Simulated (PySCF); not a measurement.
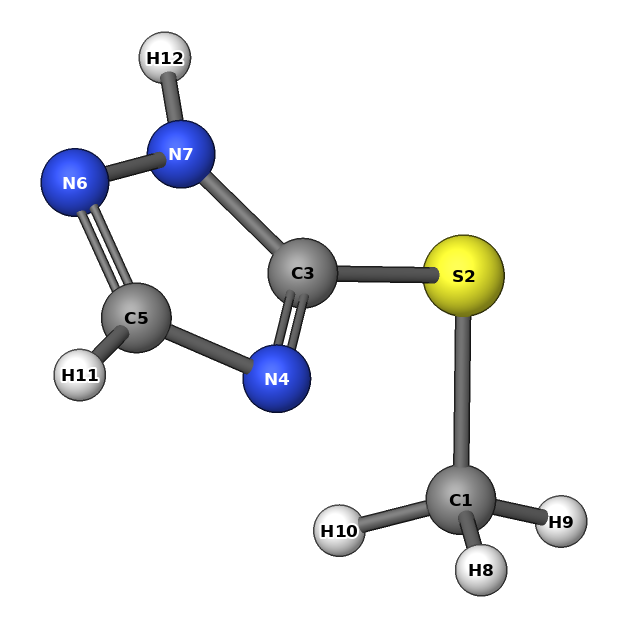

The questions are on isotropic NMR shieldings of the H atoms. Geometry: an image of a reaction path computed with GFN2-xTB, not a minimum. Level of theory: GIAO PBE0/pcSseg-1 NMR shielding, non-relativistic, gas phase (PySCF 2.14.0).

List the isotropic NMR shieldings of the H atoms.

```
atom  σ (ppm)
  H8    28.29
  H9    29.69
 H10    29.22
 H11    23.77
 H12    21.87
```

Cost: the PBE0/pcSseg-1 NMR shielding run behind this (12 atoms in its input) took 45 s on one thread (processor not recorded).
